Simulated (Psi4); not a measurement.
# Si2H5O2 (SMILES O[SiH](O)[SiH2]) at UTPSSh/6-31G(d) (density fitting, Cartesian functions, sweep point 4)

Wanted: the energy of Si2H5O2. 

The results are computed with Psi4 1.11.

6 further runs of the same task are left out: 1 that didn't finish, 5 set aside as unsound or not needed.

## 1. The structure to begin with

Si2H5O2: 9 atoms, total charge 0, spin state doublet. SMILES: `O[SiH](O)[SiH2]`. Geometry: relaxed at PBE0-D4/def2-TZVP. This is one conformer, not always the lowest.

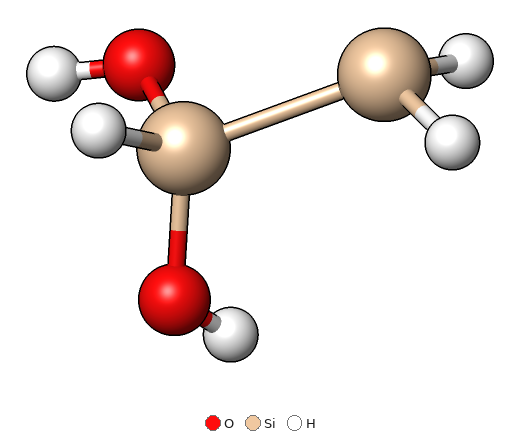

Viewed from a chosen angle; oxygen red, silicon light orange, hydrogen white.

## 2. The energy at UTPSSh/6-31G(d) (density fitting, Cartesian functions, sweep point 4)

The input, h5o2si2.dat:

```
memory 1600 mb

molecule m {
  0 2
  O      0.977800     1.346300    -0.652900
  Si     0.627900     0.002600     0.233700
  O      1.015600    -1.393100    -0.547700
  Si    -1.631500    -0.274800     0.734700
  H      0.462100     1.496400    -1.447300
  H      1.454900     0.190700     1.451300
  H      1.938600    -1.537200    -0.765700
  H     -2.473500    -0.787500    -0.381000
  H     -2.283400     0.910000     1.357900
  symmetry c1
}

set basis 6-31G*
set reference uks
set scf_type df
set scf_initial_accelerator ediis

E, wfn = energy("tpssh", return_wfn=True)
print_variables()
```

Command:

```console
$ psi4 -n 1 h5o2si2.dat h5o2si2.out
```

h5o2si2.out:

```text
[...]
  Running in c1 symmetry.
[...]
  Nuclear repulsion =  218.273633133301928
[...]
  Multiplicity = 2
[...]
  Nalpha       = 25
  Nbeta        = 24
[...]
    Number of basis functions: 78
[...]
   @DF-UKS iter   1:  -732.15682347124448   -2.85649e-01   1.13493e-02 DIIS/EDIIS
[...]
   @DF-UKS iter  10:  -732.46061435839522   -2.33563e-08   5.68622e-07 DIIS
[...]
   @S^2 Observed:                7.540056688E-01
[...]
    Orbital Energies [Eh]
    ---------------------
    Alpha Occupied:
       1A    -66.033068     2A    -65.987077     3A    -19.084963
       4A    -19.082463     5A     -5.249836     6A     -5.215089
       7A     -3.599065     8A     -3.597724     9A     -3.596429
      10A     -3.566710    11A     -3.560920    12A     -3.560253
      13A     -0.997266    14A     -0.979006    15A     -0.566732
      16A     -0.514883    17A     -0.498788    18A     -0.401312
      19A     -0.373909    20A     -0.362519    21A     -0.341940
      22A     -0.310719    23A     -0.300183    24A     -0.279735
      25A     -0.202554
    Alpha Virtual:
[...]
  @DF-UKS Final Energy:  -732.46061435839522
   => Energetics <=
    Nuclear Repulsion Energy =            218.2736331333019280
    One-Electron Energy =               -1447.6361464003416586
    Two-Electron Energy =                 551.9955124104643573
    DFT Exchange-Correlation Energy =     -55.0936135018198883
    Empirical Dispersion Energy =           0.0000000000000000
    VV10 Nonlocal Energy =                  0.0000000000000000
    Total Energy =                       -732.4606143583952189
[...]
 Multipole Moments:
 ------------------------------------------------------------------------------------
     Multipole            Electronic (a.u.)      Nuclear  (a.u.)        Total (a.u.)
 ------------------------------------------------------------------------------------
 L = 1.  Multiply by 2.5417464519 to convert [e a0] to [Debye]
 Dipole X            :          1.3005338           -1.0050056            0.2955282
 Dipole Y            :         -0.6514703            0.6616283            0.0101580
 Dipole Z            :         -0.2973805           -0.1961953           -0.4935759
 Magnitude           :                                                    0.5753757
[...]
```

It took 14 s on 1 thread of Intel Xeon 6975P-C (Granite Rapids), shared host; peak memory 1.1 GiB.

## 3. Results

Level: UTPSSh/6-31G* (density fitting, Cartesian functions, sweep point 4).

| quantity | value |
| --- | --- |
| total energy | -732.46061 Eh |
| dipole moment | 1.46 D |
| HOMO energy (highest over α and β) | -5.51 eV |
| LUMO energy (lowest over α and β) | -2.97 eV |
| ⟨S²⟩ | 0.754 |
